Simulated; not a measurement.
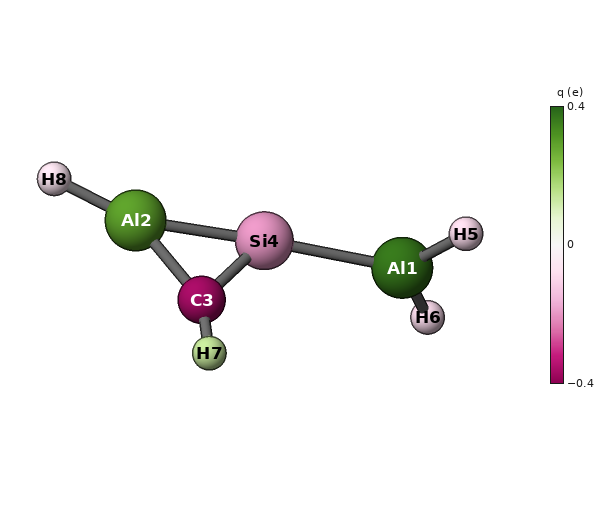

Atoms are coloured by their Mulliken charges. The computed structure is the end point of a PBE0-D4/def2-TZVP optimisation. No frequency run is at hand to confirm it as a minimum. Level of theory: RKS PBE0-D4/def2-TZVP.

Q: Which atom carries the highest charge (most positive or least negative)?

A: Al1 (0.36 e).

Q: And the lowest?

A: C3 (−0.36 e).

List the Mulliken charges.

```csv
atom,value (e)
Al1,0.36
Al2,0.29
C3,−0.36
Si4,−0.20
H5,−0.09
H6,−0.09
H7,0.14
H8,−0.06
```

Mulliken values depend strongly on the basis set and can even reverse the polarity of a bond.

The PBE0-D4/def2-TZVP run behind this (8 atoms in its input) took 37 s on 2 threads of Arm Neoverse V2. The host was shared, so the time is rough. The program was a development build.
